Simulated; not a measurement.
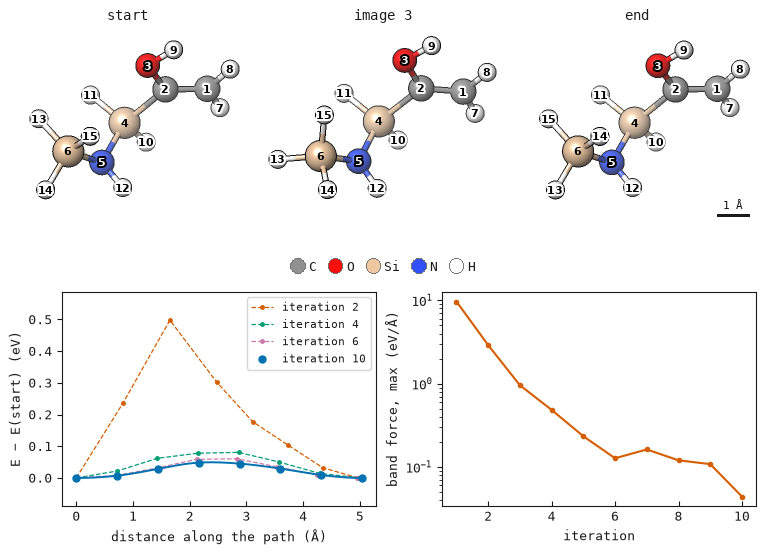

A nudged-elastic-band calculation for C2H9NOSi2. Images are numbered from 0 (start) to 7 (end). The plot follows the band through its iterations. The picture is a ball-and-stick view, seen from a free direction.

These are results of RKS PBE-D4/STO-3G, not measurements. Settings: 6 movable images; no climbing image; force threshold 0.05 eV/Å; iteration limit 60; starting path through a guess of the saddle point.

How did the profile develop, and is the result final?

The run is converged, with reservations. The band converged in 10 iterations. The largest component of the band force went from 9.7 to 0.044 eV/Å. No image climbed, so unless symmetry puts the highest image on the saddle point, the true maximum along this path can be higher. The first iteration put the highest image at 3.650 eV. The two ends have the same energy, and the highest point, image 3, lies 0.048 eV above the start.

Limits of the set-up: STO-3G is a minimal basis, so the numbers are rough.

Cost: the PBE-D4/STO-3G path search behind this (15 atoms in its input) took 6.5 min of wall time on one thread of Arm Neoverse N1, with a peak memory of 0.12 GiB. The host was shared, and the program was a development build.
